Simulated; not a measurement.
# Simulated STM of Ag(100)-c(2x2)-As, hollow site

Aim: Tersoff-Hamann images and vacuum spectra of Ag(100)-c(2x2)-As, hollow site.

Method: plane-wave DFT, PBE-D3(BJ), built-in PAW, in the first sound run; inputs show where later runs differ.

## Step 1: The starting structure

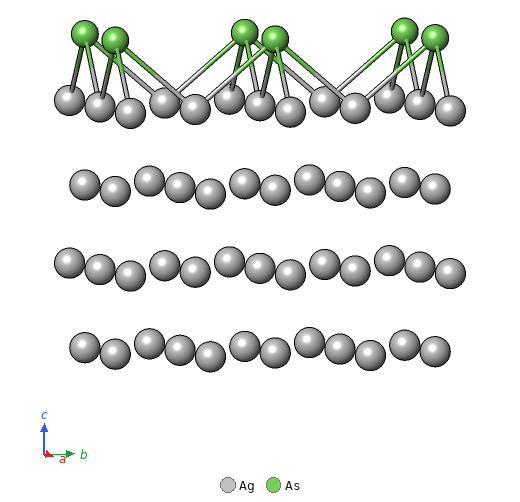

The starting structure, seen from the side, with the c axis up (silver light grey, arsenic green). 2×2×1 cells are drawn. Some periodic images of atoms are drawn too.

The cell holds 9 atoms: 8 Ag and 1 As. Cell: a = 4.090 Å, b = 4.090 Å, c = 24.886 Å, α = 90.0°, β = 90.0°, γ = 90.0°. Vacuum lies along c.

## Step 2: Relaxing the slab

The structure is relaxed first, because levels and dipoles at a surface follow the positions of the outer atoms.

File input.yaml:

```yaml
crystal:
  lattice:
    - [4.09, 0.0, 0.0]
    - [0.0, 4.09, 0.0]
    - [0.0, 0.0, 24.8861022243]
  atoms:
    - { symbol: Ag, position: [0.0, 0.5, 0.3415560992] }
    - { symbol: Ag, position: [0.5, 0.0, 0.3415560992] }
    - { symbol: Ag, position: [0.0, 0.0, 0.4237304784] }
    - { symbol: Ag, position: [0.5, 0.5, 0.4237304784] }
    - { symbol: Ag, position: [0.0, 0.5, 0.5059048575] }
    - { symbol: Ag, position: [0.5, 0.0, 0.5059048575] }
    - { symbol: Ag, position: [0.0, 0.0, 0.5880792367] }
    - { symbol: Ag, position: [0.5, 0.5, 0.5880792367] }
    - { symbol: As, position: [0.5, 0.0, 0.6584439008] }
kpoints:
  mp_grid: { grid: [7, 7, 1] }
hamiltonian:
  xc: pbe
  dispersion: d3bj
scf:
  occupations: { method: fermi_dirac, width: 0.1 }
  convergence: { dr2_threshold: 1.0e-08 }
efield:
  axis: 3
  dipole_correction: true
  ramp_position: 0.97
  ramp_width: 0.06
relax:
  f_tol: 0.015
  max_steps: 90
  constraints: [{ sites: [0, 1, 2, 3] }]
output:
  write_potential: true
  write_density: true
  volumetric_format: npy
```

On the command line:

```bash
$ dft run input.yaml --threads 4 --pin off --max-ram 6144MiB --backend cpu --events-out ev --progress --plain --runs-dir out
```

Numbers of over 12 decimals in the logs are rounded to 6 here.

The program printed:

```text
Engine: dft, x86_64-unknown-linux-gnu
Pseudopotentials: kind: paw
Pseudopotential: Ag, paw, valence charge 19, recommended cutoff 420 eV (normal), Ag.paw
Pseudopotential: As, paw, valence charge 15, recommended cutoff 420 eV (normal), As.paw
Functional definition: PBE
  parameter kappa = 0.804
  parameter beta = 0.066725
  exchange = pbe_x(kappa = kappa, mu = beta*pi^2/3)
  correlation = pbe_c(beta = beta)
Crystal: 9 atoms, lattice volume = 416.297 Å³
Basis set: ecut = 420 eV, 8123 PW (Γ), exchange–correlation on 60×60×360 points (8 copies of the dense FFT grid, shifted against one another)
Bands: 101, of which v1, the nominal top of the filled ones, is band 84 counted from 1 (83 counted from 0)
Symmetry: 8 space group operations
Space group: P4mm (ITA 99), of the structure as read, at distance tolerance 7.5e-5 Å
k-points: 10 of 49
Non-local potential: Ag, projectors of the file, l = 0: 3, l = 1: 2, l = 2: 2, l = 3: 1
Non-local potential: As, projectors of the file, l = 0: 2, l = 1: 2, l = 2: 3, l = 3: 1
PAW form: soft (Blöchl's): semilocal exchange-correlation on the pseudo side does not see the compensation charge
PAW one-centre angular grid: Ag, 590 points (default); XC on 64 Gauss nodes
PAW one-centre angular grid: As, 590 points (default); XC on 64 Gauss nodes
Initial density: superposition of atomic densities (neutral atoms: chi_scale 0, normalization atom), corrected by the library's trained network
Initial wavefunctions: pseudopotential atomic-orbital guess
Functional: x = pbe(κ = 0.804, μ = 0.219515), c = pbe(β = 0.066725)
SCF iter   1: F=—  HF=-65582.461966 eV  |F-HF|=—  |Δ(HF+E_count)|=         —  Δρ=1.27e-3  dr2=2.71e-2  ethr=1.77e-3  p=-0.064 e·Å  D=-2.76e-2 V/Å  ΔV_dip=0.69 eV  dr2_dipole=7.22e-3  V_vac-E_F(+/−)=4.88/4.19 eV  ⟨swp⟩=6.8  Hψ=4087  notcnv=0  defer=32
efield: sawtooth ramp at fractional position 0.9700 (set: `efield.ramp_position`, or a place that a band, a saddle search or an elastic batch's reference lends), width 0.0600; the density the first Hamiltonian is built on has a dipole p = -0.064 e·Å; the dipole correction subtracts the counter field D = -2.76e-2 V/Å, which shifts the + side's vacuum level by +0.69 eV against the − side's; the planar-averaged density in the ramp window peaks in size at 7.4e-6 e/Å³
preconditioner: auto → LDOS  [metal: Δε(μ)=0.133 eV  Ē_g=9.168 eV  σ=0.100 eV  W_gap=0.31  n_scr=106 (ndim 8)  ℏωp=17.6 eV  f_vac=0.577  D(μ)=4.04/eV (n_scr^D=10)  β→1.0]
SCF iter   2: F=—  HF=-65582.472122 eV  |F-HF|=—  |Δ(HF+E_count)|=   1.02e-2  Δρ=1.02e-3  dr2=4.56e-3  ethr=1.63e-5  p=-0.060 e·Å  D=-2.63e-2 V/Å  ΔV_dip=0.65 eV  dr2_dipole=1.91e-6  V_vac-E_F(+/−)=4.92/4.27 eV  ⟨swp⟩=2.4  Hψ=2087  notcnv=0  defer=63
SCF iter   3: F=—  HF=-65582.471504 eV  |F-HF|=—  |Δ(HF+E_count)|=   6.18e-4  Δρ=6.30e-4  dr2=1.87e-3  ethr=2.73e-6  p=-0.060 e·Å  D=-2.63e-2 V/Å  ΔV_dip=0.65 eV  dr2_dipole=1.33e-4  V_vac-E_F(+/−)=4.93/4.27 eV  ⟨swp⟩=2.0  Hψ=1805  notcnv=0  defer=63
SCF iter   4: F=—  HF=-65582.471169 eV  |F-HF|=—  |Δ(HF+E_count)|=   3.35e-4  Δρ=1.53e-4  dr2=2.16e-4  ethr=1.12e-6  p=-0.061 e·Å  D=-2.64e-2 V/Å  ΔV_dip=0.66 eV  dr2_dipole=2.54e-5  V_vac-E_F(+/−)=4.93/4.27 eV  ⟨swp⟩=2.0  Hψ=1469  notcnv=0  defer=63
SCF iter   5: F=—  HF=-65582.471155 eV  |F-HF|=—  |Δ(HF+E_count)|=   1.36e-5  Δρ=5.61e-5  dr2=2.12e-5  ethr=1.30e-7  p=-0.061 e·Å  D=-2.65e-2 V/Å  ΔV_dip=0.66 eV  dr2_dipole=1.21e-6  V_vac-E_F(+/−)=4.94/4.28 eV  ⟨swp⟩=2.1  Hψ=1503  notcnv=0  defer=63
SCF iter   6: F=—  HF=-65582.471167 eV  |F-HF|=—  |Δ(HF+E_count)|=   1.24e-5  Δρ=1.47e-5  dr2=1.61e-6  ethr=1.27e-8  p=-0.061 e·Å  D=-2.66e-2 V/Å  ΔV_dip=0.66 eV  dr2_dipole=4.17e-9  V_vac-E_F(+/−)=4.94/4.28 eV  ⟨swp⟩=2.0  Hψ=1579  notcnv=0  defer=63
SCF iter   7: F=—  HF=-65582.471496 eV  |F-HF|=—  |Δ(HF+E_count)|=   3.29e-4  Δρ=6.66e-6  dr2=2.37e-7  ethr=9.62e-10  p=-0.061 e·Å  D=-2.66e-2 V/Å  ΔV_dip=0.66 eV  dr2_dipole=1.74e-8  V_vac-E_F(+/−)=4.94/4.28 eV  ⟨swp⟩=2.0  Hψ=1782  notcnv=0  defer=63
SCF iter   8: F=—  HF=-65582.471496 eV  |F-HF|=—  |Δ(HF+E_count)|=   3.79e-8  Δρ=2.52e-6  dr2=2.65e-8  ethr=1.42e-10  p=-0.061 e·Å  D=-2.67e-2 V/Å  ΔV_dip=0.66 eV  dr2_dipole=1.06e-9  V_vac-E_F(+/−)=4.94/4.28 eV  ⟨swp⟩=2.0  Hψ=1734  notcnv=0  defer=63
SCF iter   9: F=-65582.471496 eV  HF=-65582.471496 eV  |F-HF|=1.49e-8  |Δ(HF+E_count)|=   2.12e-8  Δρ=7.94e-7  dr2=1.87e-9  ethr=5.99e-12  p=-0.061 e·Å  D=-2.67e-2 V/Å  ΔV_dip=0.66 eV  dr2_dipole=4.70e-11  V_vac-E_F(+/−)=4.94/4.28 eV  ⟨swp⟩=9.0  Hψ=5960  notcnv=0
SCF 1 converged in 9 iterations: F = -65582.471496 eV  dr2 = 1.87e-9
  greatest PAW one-centre occupation: 1.000 electrons in one spin orbital (limit 2), on the Ag atom at site 6 (counted from 0), in its partial waves of l = 0
relax step   1: F+E_penalty+E_count = -65582.47149617 eV  Δ(F+E_penalty+E_count) = +0.000e0 eV  max|allowed force component| = 7.964e-1 eV/Å  Δτ_max = 0.0000 Å  (9 SCF iters, accepted)
Initial density: handed on by an earlier stage of this run
Initial wavefunctions: those handed on with the density
iter 1 solved again at ethr=2.53e-5 eV; its pass at ethr=3.10e-3 eV (dr2=4.22e-2 eV) is discarded
SCF iter   1: F=—  HF=-65582.546108 eV  |F-HF|=—  |Δ(HF+E_count)|=         —  Δρ=2.95e-3  dr2=3.28e-2  ethr=2.53e-5  p=-0.061 e·Å  D=-2.67e-2 V/Å  ΔV_dip=0.66 eV  dr2_dipole=1.28e-4  V_vac-E_F(+/−)=4.92/4.26 eV  ⟨swp⟩=2.0  Hψ=3815  notcnv=0  defer=66
efield: sawtooth ramp at fractional position 0.9700 (set: `efield.ramp_position`, or a place that a band, a saddle search or an elastic batch's reference lends), width 0.0600; the density the first Hamiltonian is built on has a dipole p = -0.061 e·Å; the dipole correction subtracts the counter field D = -2.67e-2 V/Å, which shifts the + side's vacuum level by +0.66 eV against the − side's; the planar-averaged density in the ramp window peaks in size at 7.8e-7 e/Å³
preconditioner: auto → LDOS  [metal: Δε(μ)=0.009 eV  Ē_g=9.274 eV  σ=0.100 eV  W_gap=0.02  n_scr=106 (ndim 8)  ℏωp=17.6 eV  f_vac=0.582  D(μ)=4.28/eV (n_scr^D=10)  β→1.0]
SCF iter   2: F=—  HF=-65582.543093 eV  |F-HF|=—  |Δ(HF+E_count)|=   3.01e-3  Δρ=9.72e-4  dr2=5.20e-3  ethr=1.97e-5  p=-0.060 e·Å  D=-2.61e-2 V/Å  ΔV_dip=0.65 eV  dr2_dipole=1.04e-3  V_vac-E_F(+/−)=4.89/4.24 eV  ⟨swp⟩=2.5  Hψ=1531  notcnv=0  defer=66
SCF iter   3: F=—  HF=-65582.542584 eV  |F-HF|=—  |Δ(HF+E_count)|=   5.09e-4  Δρ=5.97e-4  dr2=1.94e-3  ethr=3.11e-6  p=-0.059 e·Å  D=-2.55e-2 V/Å  ΔV_dip=0.63 eV  dr2_dipole=9.25e-5  V_vac-E_F(+/−)=4.88/4.24 eV  ⟨swp⟩=2.0  Hψ=1849  notcnv=0  defer=66
[...]
SCF iter   4: F=—  HF=-65582.543803 eV  |F-HF|=—  |Δ(HF+E_count)|=   4.45e-5  Δρ=2.67e-5  dr2=3.93e-6  ethr=1.13e-8  p=-0.057 e·Å  D=-2.49e-2 V/Å  ΔV_dip=0.62 eV  dr2_dipole=1.36e-7  V_vac-E_F(+/−)=4.86/4.24 eV  ⟨swp⟩=2.7  Hψ=1722  notcnv=0  defer=66
SCF iter   5: F=—  HF=-65582.544104 eV  |F-HF|=—  |Δ(HF+E_count)|=   3.01e-4  Δρ=9.71e-6  dr2=7.12e-7  ethr=2.35e-9  p=-0.057 e·Å  D=-2.49e-2 V/Å  ΔV_dip=0.62 eV  dr2_dipole=6.80e-8  V_vac-E_F(+/−)=4.86/4.24 eV  ⟨swp⟩=2.1  Hψ=1732  notcnv=0  defer=66
SCF iter   6: F=—  HF=-65582.544105 eV  |F-HF|=—  |Δ(HF+E_count)|=   1.26e-7  Δρ=3.62e-6  dr2=1.67e-7  ethr=4.26e-10  p=-0.057 e·Å  D=-2.49e-2 V/Å  ΔV_dip=0.62 eV  dr2_dipole=2.39e-8  V_vac-E_F(+/−)=4.86/4.24 eV  ⟨swp⟩=2.0  Hψ=1402  notcnv=0  defer=66
SCF iter   7: F=—  HF=-65582.544105 eV  |F-HF|=—  |Δ(HF+E_count)|=   2.99e-8  Δρ=9.11e-7  dr2=1.14e-8  ethr=9.99e-11  p=-0.057 e·Å  D=-2.49e-2 V/Å  ΔV_dip=0.62 eV  dr2_dipole=2.85e-9  V_vac-E_F(+/−)=4.86/4.24 eV  ⟨swp⟩=2.0  Hψ=1409  notcnv=0  defer=66
SCF iter   8: F=-65582.544105 eV  HF=-65582.544105 eV  |F-HF|=3.64e-9  |Δ(HF+E_count)|=   3.14e-9  Δρ=3.09e-7  dr2=6.17e-10  ethr=5.99e-12  p=-0.057 e·Å  D=-2.49e-2 V/Å  ΔV_dip=0.62 eV  dr2_dipole=9.08e-11  V_vac-E_F(+/−)=4.86/4.24 eV  ⟨swp⟩=8.2  Hψ=5719  notcnv=0
SCF 3 converged in 8 iterations: F = -65582.544105 eV  dr2 = 6.17e-10
relax step   3: F+E_penalty+E_count = -65582.54410465 eV  Δ(F+E_penalty+E_count) = -1.578e-3 eV  max|allowed force component| = 2.088e-2 eV/Å  Δτ_max = 0.0189 Å  (8 SCF iters, accepted)
SCF iter   1: F=—  HF=-65582.543792 eV  |F-HF|=—  |Δ(HF+E_count)|=         —  Δρ=1.11e-4  dr2=3.12e-5  ethr=1.70e-7  p=-0.057 e·Å  D=-2.49e-2 V/Å  ΔV_dip=0.62 eV  dr2_dipole=3.46e-7  V_vac-E_F(+/−)=4.86/4.24 eV  ⟨swp⟩=3.0  Hψ=2336  notcnv=0  defer=66
efield: sawtooth ramp at fractional position 0.9700 (set: `efield.ramp_position`, or a place that a band, a saddle search or an elastic batch's reference lends), width 0.0600; the density the first Hamiltonian is built on has a dipole p = -0.057 e·Å; the dipole correction subtracts the counter field D = -2.49e-2 V/Å, which shifts the + side's vacuum level by +0.62 eV against the − side's; the planar-averaged density in the ramp window peaks in size at 8.1e-7 e/Å³
preconditioner: auto → LDOS  [metal: Δε(μ)=0.024 eV  Ē_g=9.266 eV  σ=0.100 eV  W_gap=0.06  n_scr=106 (ndim 8)  ℏωp=17.6 eV  f_vac=0.582  D(μ)=4.29/eV (n_scr^D=10)  β→1.0]
SCF iter   2: F=—  HF=-65582.543858 eV  |F-HF|=—  |Δ(HF+E_count)|=   6.56e-5  Δρ=6.01e-5  dr2=2.56e-5  ethr=1.87e-8  p=-0.057 e·Å  D=-2.49e-2 V/Å  ΔV_dip=0.62 eV  dr2_dipole=2.19e-6  V_vac-E_F(+/−)=4.87/4.25 eV  ⟨swp⟩=2.1  Hψ=1932  notcnv=0  defer=66
SCF iter   3: F=—  HF=-65582.543892 eV  |F-HF|=—  |Δ(HF+E_count)|=   3.44e-5  Δρ=1.30e-5  dr2=1.02e-6  ethr=1.54e-8  p=-0.057 e·Å  D=-2.49e-2 V/Å  ΔV_dip=0.62 eV  dr2_dipole=1.83e-7  V_vac-E_F(+/−)=4.87/4.25 eV  ⟨swp⟩=2.0  Hψ=1682  notcnv=0  defer=66
SCF iter   4: F=—  HF=-65582.544198 eV  |F-HF|=—  |Δ(HF+E_count)|=   3.06e-4  Δρ=6.57e-6  dr2=2.65e-7  ethr=6.10e-10  p=-0.057 e·Å  D=-2.49e-2 V/Å  ΔV_dip=0.62 eV  dr2_dipole=2.71e-8  V_vac-E_F(+/−)=4.87/4.25 eV  ⟨swp⟩=3.0  Hψ=1735  notcnv=0  defer=66
SCF iter   5: F=—  HF=-65582.544198 eV  |F-HF|=—  |Δ(HF+E_count)|=   1.49e-8  Δρ=2.63e-6  dr2=5.73e-8  ethr=1.59e-10  p=-0.057 e·Å  D=-2.50e-2 V/Å  ΔV_dip=0.62 eV  dr2_dipole=1.10e-8  V_vac-E_F(+/−)=4.87/4.25 eV  ⟨swp⟩=2.0  Hψ=1566  notcnv=0  defer=66
SCF iter   6: F=-65582.544198 eV  HF=-65582.544198 eV  |F-HF|=1.89e-9  |Δ(HF+E_count)|=   5.53e-9  Δρ=5.05e-7  dr2=4.16e-9  ethr=5.99e-12  p=-0.057 e·Å  D=-2.50e-2 V/Å  ΔV_dip=0.62 eV  dr2_dipole=8.49e-10  V_vac-E_F(+/−)=4.87/4.25 eV  ⟨swp⟩=7.2  Hψ=6410  notcnv=0
SCF 4 converged in 6 iterations: F = -65582.544198 eV  dr2 = 4.16e-9
relax step   4: F+E_penalty+E_count = -65582.54419782 eV  Δ(F+E_penalty+E_count) = -9.316e-5 eV  max|allowed force component| = 2.042e-3 eV/Å  Δτ_max = 0.0051 Å  (6 SCF iters, accepted)
NSCF: frozen V_eff on 10 k-points
the band table was solved once a step of the walk had ended and its energy, with any forces and stress, was formed, with the checks that follow a solve (5330 applications of the Hamiltonian). They found nothing against the state; the energy, forces and stress were not computed again (output.eigenvalues in the input reference)
WARN: The output density's exchange-correlation potential varies sharply where the density is thin. Do not read a vacuum level from v_tot or v_xc, or from such a field of the output density. On a cell that repeats whose density bears no net charge and no dipole along the vacuum's axis use v_es (v_loc + v_h of the components); under efield.dipole_correction with no amplitude use v_es + v_field, which holds any externa [...]
SCF converged after 6 iterations
Free energy (F): -65582.544198 eV
Harris-Foulkes:  -65582.544198 eV  (|F-HF|=1.89e-9)
Internal energy: -65582.409333 eV  (E = F + TS)
E sigma→0 (E₀):  -65582.476766 eV
Entropy (-TS):   -0.134865 eV (-14.985 meV/atom)
Fermi energy:    3.390526 eV
Dipole field:    D = -0.024984 V/Å  (p = -0.057478 e·Å, saw-weighted, corrected)
Work function:   Φ+ = 4.8667 eV   Φ− = 4.2449 eV
Levels:          The Fermi level and band energies are counted from a zero that moves with the ramp; work functions are not
--- Per-component energies (eV) ---
  E_band       = -4322.997949
  E_kinetic    = 4320.492691
  E_local      = -276770.053003  (includes V_loc(G=0)·N_el)
  E_nonlocal   = -31.187481
  E_hartree    = 136587.426833
  E_xc         = -1556.601044
  E_vxc        = -1956.113005  (∫ρ·V_xc dr)
  E_paw        = -33050.564132  (= ΣΔE_a)
  E_vpaw       = -3059.110420  (= ΣTr[D̂ρ^β])
  E_aug_tail   = 0.002609  (compensation charges beyond the density's cutoff)
  E_efield     = 0.000718  (sawtooth field / dipole correction)
  E_vefield    = -1.911171  (∫n·V_field dr)
  E_ewald      = 104921.994931
  E_disp       = -3.921455  (pairwise vdW)
  E_smearing   = -0.134865  (= −TS)
  E_closure    = -0.000000  (closes the sum)
  Σ components = -65582.544198   (vs F -65582.544198, Δ=0.00e0)
--- Forces (eV/Å), atoms counted from 1 ---
  atom   1  Ag    -0.00000000     0.00000000     0.03778734
  atom   2  Ag    -0.00000000     0.00000000     0.11417847
  atom   3  Ag     0.00000000     0.00000000    -0.07623360
  atom   4  Ag     0.00000000     0.00000000    -0.07623360
  atom   5  Ag    -0.00000000     0.00000000    -0.00011466
  atom   6  Ag     0.00000000     0.00000000     0.00204161
  atom   7  Ag     0.00000000     0.00000000    -0.00016571
  atom   8  Ag     0.00000000     0.00000000    -0.00016571
  atom   9  As    -0.00000000     0.00000000    -0.00109313
  max |Σ_I F_I| component: 9.93e-7 eV/Å
--- Band table (eV; the first three rows and the last of 10) ---
  k-point 0: bands = [... 80 lower, 0.9401, 3.0819, 3.5306, 3.5306, 4.4456, 6.1730, 6.1730, 6.9318, ... 13 higher]
  k-point 1: bands = [... 80 lower, 1.2933, 2.7043, 3.3033, 3.7575, 4.8066, 4.9135, 6.5888, 6.7437, ... 13 higher]
  k-point 2: bands = [... 80 lower, 1.2577, 2.0067, 3.0223, 3.7662, 4.1618, 4.8590, 5.6932, 6.8404, ... 13 higher]
  k-point 9: bands = [... 80 lower, 1.9042, 1.9523, 2.7751, 3.0104, 3.1162, 3.7553, 3.9376, 4.4532, ... 13 higher]
--- Relaxed structure (4 steps of the walk, 4 accepted, 0 SCFs on fresh bases) ---
  F+E_penalty+E_count = -65582.54419782 eV   max|allowed force component| = 2.042e-3 eV/Å
  atoms:
    - { symbol: Ag, position: [0.0, 0.5, 0.3415560992] }
    - { symbol: Ag, position: [0.5, 0.0, 0.3415560992] }
    - { symbol: Ag, position: [0.0, 0.0, 0.4237304784] }
    - { symbol: Ag, position: [0.5, 0.5, 0.4237304784] }
    - { symbol: Ag, position: [0, 0.5, 0.504242] }
    - { symbol: Ag, position: [0.5, 0.0, 0.505930] }
    - { symbol: Ag, position: [0, 0.0, 0.588522] }
    - { symbol: Ag, position: [0.5, 0.5, 0.588522] }
    - { symbol: As, position: [0.5, 0.0, 0.652390] }
```

It took 26 s on 4 threads of Intel Xeon Platinum 8488C (Sapphire Rapids), shared host; peak memory 1.3 GiB.

Step by step:

| step | energy less that of the first step (eV) | largest force component (eV/Å) |
| --- | --- | --- |
| 1 | 0.0000 | 0.7964 |
| 2 | -0.0710 | 0.1011 |
| 3 | -0.0726 | 0.0209 |
| 4 | -0.0727 | 0.0020 |

Forces are held to the 8 operations that the run works with; a distortion that breaks them can't arise in this run.

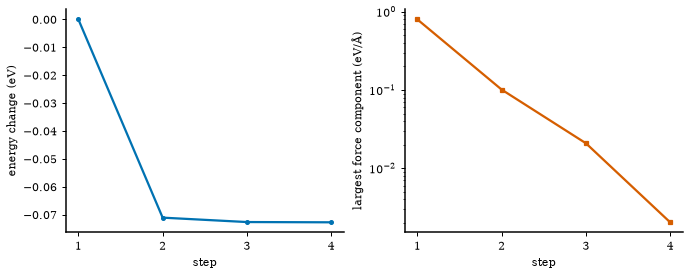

Energy and largest force along the relaxation.

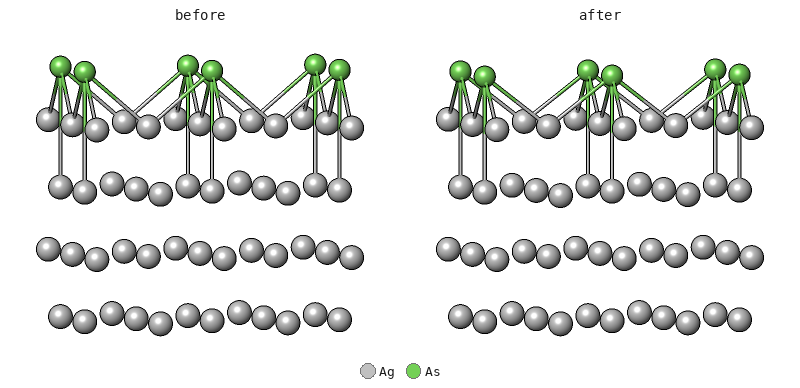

The structure before and after the relaxation, drawn at the same scale.

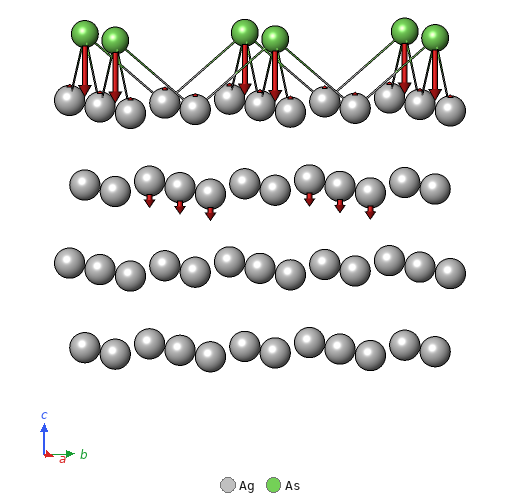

Displacements in the relaxation, exaggerated; the longest in the cell stands for 0.15 Å. 2×2×1 cells are drawn. Some periodic images of atoms are drawn too.

The atoms that moved most (Å):

| atom | dx | dy | dz | length |
| --- | --- | --- | --- | --- |
| As9 | 0.000 | 0.000 | -0.151 | 0.151 |
| Ag5 | 0.000 | 0.000 | -0.041 | 0.041 |
| Ag8 | 0.000 | 0.000 | 0.011 | 0.011 |
| Ag7 | 0.000 | 0.000 | 0.011 | 0.011 |

This step gave:

* energy at zero smearing: -65582.4768 eV
* work function, upper face: 4.867 eV
* work function, lower face: 4.245 eV
* dipole along the normal: -0.05748 e·Å
* step between the vacuum levels: 0.6218 eV

The relaxation took 4 steps and lowered the energy by 0.073 eV; the largest force on the free atoms ends at 0.0020 eV/Å.

The work function of the upper face is 4.87 eV.

(Continued in part 2 of 3.)

[Logs are printed without paths, hosts, clocks, repeated set-up lines and the standing remarks that a program may print on its own settings, such as how far it seeks lower states.]

[Hosts, paths, dates, database ids (printed as entryN), source tags and the programs' standing remarks are cut or masked in the printed files.]
